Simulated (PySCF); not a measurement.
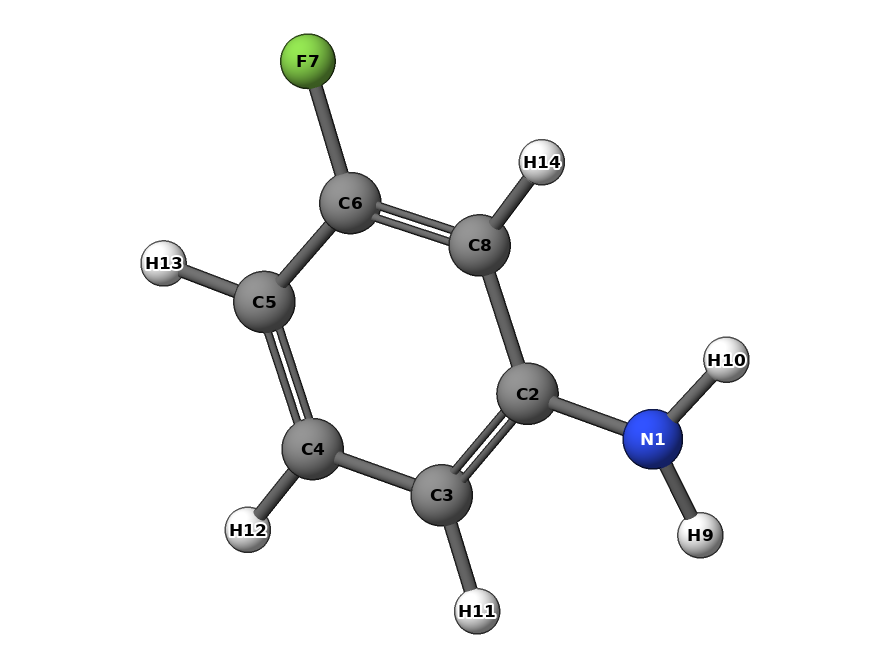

The questions are on isotropic NMR shieldings of the H atoms. The geometry was computed by an optimisation with PBE0-D3(BJ)/def2-SVP. No frequency run is at hand to confirm it as a minimum. Level of theory: GIAO PBE0/pcSseg-1 NMR shielding, non-relativistic, IEF-PCM acetonitrile (PySCF 2.14.0).

List the isotropic NMR shieldings of the H atoms.

| atom | σ (ppm) |
| --- | --- |
| H9 | 27.36 |
| H10 | 27.40 |
| H11 | 24.64 |
| H12 | 23.89 |
| H13 | 24.76 |
| H14 | 24.73 |

Timing: the PBE0/pcSseg-1 NMR shielding run behind this (14 atoms in its input) needed 35 s on one thread (processor not recorded).
